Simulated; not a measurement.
# CH6OZn: molecular dynamics (part 2 of 2)

CH6OZn; RKS PBE0-D4/def2-SVP. Some settings of this run were made unusual or wrong on purpose.

Geometry of the input (Å):
```
Zn -0.1621  0.3430  -1.0250
H  -0.0651  -0.1343  -2.5059
C  -0.3237  1.3200  0.6635
H  0.6844  -2.3862  -0.7488
O  0.2435  -1.7955  -0.1325
H  -1.0923  0.8685  1.2984
H  -0.5915  2.3687  0.5145
H  0.6179  1.2998  1.2219
H  0.6892  -1.8841  0.7140
```

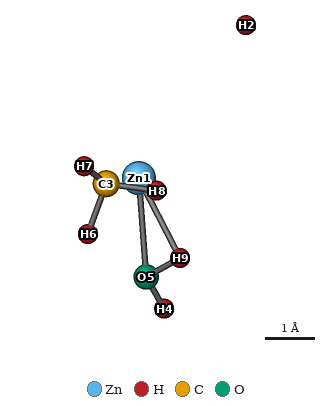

Figure 1. The geometry at step 17 of the log (ball-and-stick view, seen at a tilt; atoms are numbered from 1 in the order of the input).

**Trajectory as extended XYZ, continued**
```
9
Properties=species:S:1:pos:R:3:forces:R:3 step=8 time_fs=6.0 energy=-51573.83387 temperature=8932.8
Zn   -0.2053    0.2781   -1.0404    0.4488   1.7073  -0.2448
H     0.6465    1.0841   -3.6971   -0.4952  -0.6236   1.4293
C    -0.0391    1.4846    0.9972    0.4220  -0.0686  -0.1849
H     0.3961   -2.8357   -0.7720   -1.0127   5.1825   2.5167
O     0.0544   -1.7650   -0.2251    4.9376  -1.2488  -0.5064
H    -0.6925    0.6457    1.4726    1.4453   1.6674   0.0740
H    -0.1235    2.6203    1.4204   -0.7180  -2.6695  -1.5173
H     1.0970    1.3688    1.0252   -1.1385  -0.6100   0.4747
H     1.1588   -1.0308    0.2967   -3.8893  -3.3365  -2.0413
9
Properties=species:S:1:pos:R:3:forces:R:3 step=10 time_fs=7.5 energy=-51572.85055 temperature=7983.1
Zn   -0.2161    0.2671   -1.0470    0.2773   1.5107  -0.0542
H     0.7657    1.3135   -3.8957   -0.3852  -0.5353   1.0720
C     0.0238    1.5159    1.0853    2.3714   2.6073  -0.8539
H     0.3178   -2.8459   -0.7140   -0.8529   5.1932   2.1267
O     0.0132   -1.7554   -0.2364    4.4306  -1.6442  -0.6355
H    -0.5079    0.7016    1.5148   -0.4330  -0.6807   1.2665
H    -0.0473    2.6554    1.6043   -0.5504  -3.1597  -1.9356
H     1.1590    1.3589    0.9876   -1.3471  -0.1725   0.5394
H     1.1802   -0.9548    0.2061   -3.5106  -3.1189  -1.5253
9
Properties=species:S:1:pos:R:3:forces:R:3 step=11 time_fs=8.2 energy=-51572.81352 temperature=7867.4
Zn   -0.2223    0.2618   -1.0498    0.2015   1.4355   0.0692
H     0.8157    1.4177   -3.9897   -0.3400  -0.4884   0.9368
C     0.0560    1.5336    1.1311    3.3030   3.6316  -1.5082
H     0.2735   -2.8097   -0.6751   -0.6876   4.9232   1.8528
O    -0.0045   -1.7497   -0.2423    4.1697  -1.4817  -0.5453
H    -0.4194    0.7249    1.5444   -1.3451  -2.0972   1.9084
H    -0.0101    2.6410    1.6778   -0.5188  -2.9079  -1.9438
H     1.1846    1.3542    0.9774   -1.3925   0.0618   0.5655
H     1.1703   -0.9378    0.1553   -3.3901  -3.0768  -1.3355
9
Properties=species:S:1:pos:R:3:forces:R:3 step=12 time_fs=9.0 energy=-51573.06950 temperature=7904.7
Zn   -0.2280    0.2566   -1.0527    0.1371   1.3928   0.2161
H     0.8620    1.5179   -4.0771   -0.3031  -0.4469   0.8274
C     0.0892    1.5529    1.1758    3.6152   3.5892  -1.9998
H     0.2249   -2.7458   -0.6271   -0.3315   3.9739   1.3319
O    -0.0200   -1.7428   -0.2488    3.7741  -0.5549  -0.1835
H    -0.3407    0.7365    1.5838   -1.7491  -2.8738   2.1747
H     0.0266    2.6060    1.7417   -0.5167  -2.2474  -1.7674
H     1.2042    1.3523    0.9724   -1.3038   0.2701   0.5666
H     1.1469   -0.9283    0.0985   -3.3223  -3.1029  -1.1659
9
Properties=species:S:1:pos:R:3:forces:R:3 step=13 time_fs=9.8 energy=-51573.45942 temperature=8129.5
Zn   -0.2334    0.2517   -1.0553    0.0179   1.4647   0.2092
H     0.9061    1.6204   -4.1560   -0.2732  -0.4121   0.7369
C     0.1248    1.5725    1.2187    3.0474   1.9697  -2.0969
H     0.1731   -2.6550   -0.5713    0.4576   1.0943   0.1992
O    -0.0333   -1.7356   -0.2559    3.0481   2.2914   0.8314
H    -0.2775    0.7338    1.6328   -1.5446  -2.5282   1.8575
H     0.0571    2.5567    1.7941   -0.5180  -1.0636  -1.2843
H     1.2131    1.3507    0.9732   -0.9334   0.4291   0.5068
H     1.1098   -0.9308    0.0316   -3.3017  -3.2453  -0.9597
9
Properties=species:S:1:pos:R:3:forces:R:3 step=14 time_fs=10.5 energy=-51573.34510 temperature=8444.7
Zn   -0.2387    0.2473   -1.0581   -0.2076   1.7249   0.0338
H     0.9515    1.7232   -4.2298   -0.2492  -0.3816   0.6602
C     0.1630    1.5921    1.2607    2.0567  -1.0558  -2.2273
H     0.1225   -2.5508   -0.5130    2.0682  -6.2695  -2.0939
O    -0.0458   -1.7290   -0.2628    1.6090   9.5899   3.0225
H    -0.2249    0.7199    1.6901   -1.0494  -1.4187   1.1778
H     0.0839    2.5013    1.8340   -0.5740   0.8062  -0.2940
H     1.2173    1.3451    0.9838   -0.3736   0.5517   0.3682
H     1.0560   -0.9499   -0.0452   -3.2799  -3.5472  -0.6472
9
Properties=species:S:1:pos:R:3:forces:R:3 step=15 time_fs=11.2 energy=-51572.47501 temperature=7751.3
Zn   -0.2437    0.2426   -1.0615   -0.4005   2.0122  -0.0767
H     0.9988    1.8277   -4.3018   -0.2277  -0.3527   0.5903
C     0.2026    1.6115    1.3017    1.0218  -4.8315  -2.9162
H     0.0835   -2.4727   -0.4709    3.8998 -16.4394  -4.6197
O    -0.0580   -1.7194   -0.2682    0.0185  19.7124   5.4019
H    -0.1795    0.7044    1.7534   -0.5695  -0.2291   0.4677
H     0.1083    2.4480    1.8656   -0.7626   3.3929   1.3135
H     1.2178    1.3398    0.9991    0.3674   0.5925   0.1468
H     0.9854   -0.9888   -0.1234   -3.3472  -3.8573  -0.3077
9
Properties=species:S:1:pos:R:3:forces:R:3 step=17 time_fs=12.8 energy=-51574.04267 temperature=9475.1
Zn   -0.2525    0.2339   -1.0706   -0.6526   2.5573  -0.2442
H     1.0940    2.0357   -4.4188   -0.1888  -0.3015   0.4673
C     0.2844    1.6450    1.3832   -0.6917  -8.4504  -3.2547
H     0.0891   -2.5599   -0.4737    0.8059  -2.7328  -0.8060
O    -0.0819   -1.6775   -0.2749    0.9106   3.7374   1.0466
H    -0.0942    0.6853    1.8764   -0.0201   1.2191  -0.4404
H     0.1549    2.4131    1.9563   -0.9986   5.7350   3.0613
H     1.2246    1.3342    1.0197    1.7472   0.5217  -0.3713
H     0.7887   -1.1385   -0.2669   -0.9121  -2.2858   0.5415
9
Properties=species:S:1:pos:R:3:forces:R:3 step=18 time_fs=13.5 energy=-51573.71319 temperature=9301.2
Zn   -0.2569    0.2291   -1.0760   -0.7106   2.7871  -0.3153
H     1.1476    2.1399   -4.4695   -0.1682  -0.2722   0.4069
C     0.3246    1.6557    1.4234   -1.2269  -6.8501  -1.5799
H     0.1103   -2.6473   -0.4961   -0.6633   2.6666   0.4679
O    -0.0949   -1.6522   -0.2767   -5.6673  -6.6323   0.1735
H    -0.0579    0.6843    1.9324    0.1349   1.5348  -0.6810
H     0.1741    2.4437    2.0262   -0.5944   3.8242   1.6959
H     1.2458    1.3319    1.0221    1.7126   0.6078  -0.3931
H     0.6696   -1.2413   -0.3352    7.1833   2.3341   0.2250
9
Properties=species:S:1:pos:R:3:forces:R:3 step=19 time_fs=14.2 energy=-51572.06713 temperature=7834.1
Zn   -0.2610    0.2241   -1.0823   -0.6789   2.8207  -0.2899
H     1.2011    2.2415   -4.5193   -0.1475  -0.2413   0.3506
C     0.3633    1.6632    1.4629   -1.4111  -4.5385   0.2192
H     0.1297   -2.7170   -0.5138   -1.4522   4.3246   0.9485
O    -0.1107   -1.6284   -0.2766  -16.8635 -13.2952   2.3883
H    -0.0231    0.6929    1.9801    0.1837   1.5929  -0.7636
H     0.1925    2.4978    2.1036   -0.0171   1.3472  -0.1380
H     1.2777    1.3270    1.0236    1.2586   0.8139  -0.2145
H     0.5940   -1.3305   -0.4024   19.1280   7.1758  -2.5006
9
Properties=species:S:1:pos:R:3:forces:R:3 step=20 time_fs=15.0 energy=-51572.33932 temperature=8158.8
Zn   -0.2649    0.2198   -1.0878   -0.6505   2.7460  -0.2199
H     1.2508    2.3451   -4.5715   -0.1272  -0.2119   0.3007
C     0.4009    1.6666    1.5033   -1.2808  -2.6106   1.3274
H     0.1442   -2.7596   -0.5197   -1.9040   4.3980   1.1074
O    -0.1321   -1.6093   -0.2739   -9.8563  -9.7584   2.3098
H     0.0121    0.7051    2.0200    0.1508   1.4888  -0.7106
H     0.2175    2.5618    2.1762    0.4206  -0.5888  -1.4905
H     1.3170    1.3258    1.0312    0.7072   1.0133   0.0313
H     0.6280   -1.3827   -0.4897   12.5401   3.5235  -2.6557
9
Properties=species:S:1:pos:R:3:forces:R:3 step=21 time_fs=15.8 energy=-51572.73784 temperature=8240.9
Zn   -0.2691    0.2168   -1.0928   -0.6413   2.6973  -0.1718
H     1.2957    2.4523   -4.6257   -0.1093  -0.1871   0.2594
C     0.4377    1.6667    1.5444   -0.9600  -1.1665   1.7129
H     0.1511   -2.7748   -0.5176   -2.1552   4.1721   1.1839
O    -0.1577   -1.5932   -0.2686    1.4239  -6.4823  -0.7160
H     0.0520    0.7217    2.0557    0.0188   1.1663  -0.5282
H     0.2504    2.6172    2.2389    0.6403  -1.7564  -2.2111
H     1.3584    1.3309    1.0462    0.2792   1.1282   0.2234
H     0.7241   -1.4153   -0.5958    1.5035   0.4284   0.2475
9
Properties=species:S:1:pos:R:3:forces:R:3 step=23 time_fs=17.2 energy=-51571.52631 temperature=7171.2
Zn   -0.2760    0.2124   -1.1049   -0.3334   2.2131  -0.0300
H     1.3694    2.6550   -4.7237   -0.0823  -0.1498   0.1988
C     0.5083    1.6682    1.6225    0.0097   0.8468   1.3423
H     0.1419   -2.7287   -0.4960   -2.3612   4.0959   1.1995
O    -0.2067   -1.5633   -0.2604    6.5838  -5.7786  -2.8107
H     0.1457    0.7608    2.1219   -0.4244   0.0818   0.0357
H     0.3195    2.6808    2.3309    0.7313  -2.6495  -2.6351
H     1.4510    1.3658    1.0978   -0.3863   1.1802   0.4792
H     0.9117   -1.4521   -0.7993   -3.7372   0.1601   2.2203
9
Properties=species:S:1:pos:R:3:forces:R:3 step=24 time_fs=18.0 energy=-51571.17425 temperature=6869.3
Zn   -0.2784    0.2109   -1.1120   -0.0689   1.7691   0.0771
H     1.4086    2.7603   -4.7632   -0.0705  -0.1320   0.1711
C     0.5446    1.6704    1.6615    0.4864   1.7979   0.8371
H     0.1200   -2.6722   -0.4729   -2.3745   4.0554   1.1141
O    -0.2279   -1.5495   -0.2571    6.1171  -5.6990  -2.5932
H     0.1907    0.7897    2.1566   -0.7318  -0.7665   0.4391
H     0.3561    2.6879    2.3542    0.6882  -2.6259  -2.5514
H     1.4969    1.3927    1.1350   -0.5397   1.0845   0.4888
H     0.9770   -1.4665   -0.8777   -3.5065   0.5166   2.0174
9
Properties=species:S:1:pos:R:3:forces:R:3 step=25 time_fs=18.8 energy=-51571.18159 temperature=6720.5
Zn   -0.2806    0.2097   -1.1194    0.1478   1.3306   0.1983
H     1.4466    2.8678   -4.7917   -0.0600  -0.1157   0.1465
C     0.5809    1.6735    1.7024    0.8245   2.3150   0.2774
H     0.0835   -2.5980   -0.4447   -2.2343   3.5190   0.9470
O    -0.2465   -1.5392   -0.2532    5.2797  -5.0503  -2.1931
H     0.2287    0.8141    2.1968   -0.9331  -1.4356   0.7265
H     0.3916    2.6782    2.3604    0.5869  -2.2758  -2.2562
H     1.5383    1.4268    1.1736   -0.5986   0.9151   0.4543
H     1.0208   -1.4837   -0.9417   -3.0129   0.7977   1.6993
```

**What the run reported**

| quantity | value |
| --- | --- |
| outcome | finished |
| mean temperature over the second half | 7986 K |
| trajectory | 25 steps, 18.75 fs |
| ensemble | nvt_langevin |
| temperature in the input | 20000 K |
| time step | 0.75 fs |
| potential energy (last step) | −51571.1816 eV |
| mean-field energy (last step) | −51571.0726 eV |
| dispersion energy (last step) | −0.1090 eV |
| SCF solution under orbital rotations (last step) | stable |
| largest force (length of the vector) (last step) | 7.628 eV/Å |
| dipole moment (last step) | 6.57 D |
| hardware | 4 threads of Arm Neoverse V1, 23 GiB of memory available, shared host |
| wall time | 32 s (CPU time 1.9 min) |
| peak memory | 0.46 GiB |

**Diagnosis**

A setting was made wrong on purpose: far too hot. The program still converged; that alone doesn't make its numbers results for the intended system. So short a trajectory is not equilibrated. The logged temperature at the start can lie below the typed one, since it is counted over all degrees of freedom. The mean temperature stays far from the 20000 K of the thermostat over the second half: the run isn't equilibrated.
